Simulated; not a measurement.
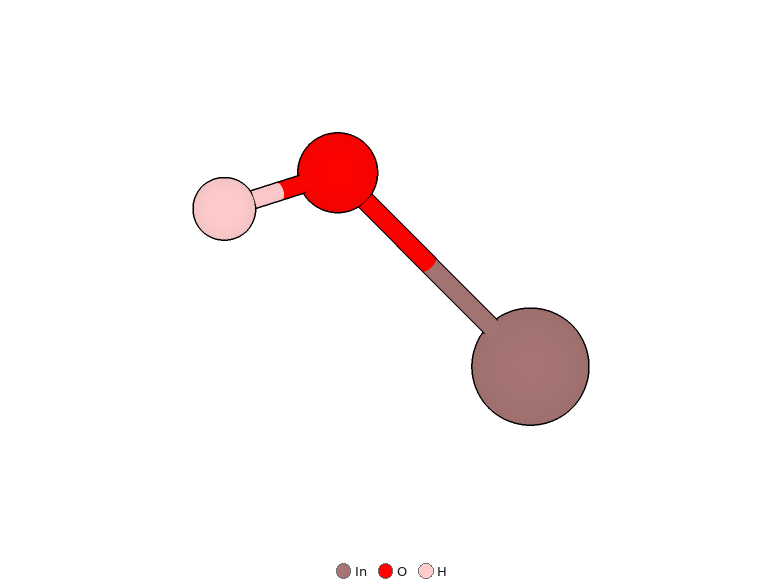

Harmonic vibrations computed with RKS PBE0-D4/def2-TZVP, core potentials on In at a stationary point of the same level.

Q: Minimum or transition state?

A: A minimum: no imaginary frequency, and the lowest mode lies at 427 cm⁻¹.

Q: List the wavenumbers.

A: 3 modes: 427, 550, 3906 cm⁻¹.

Timing: the PBE0-D4/def2-TZVP vibrational analysis behind this (3 atoms in its input) took 5 s (wall time) on 4 threads of Arm Neoverse V2. The host was shared, so the time is rough. The program was a development build.
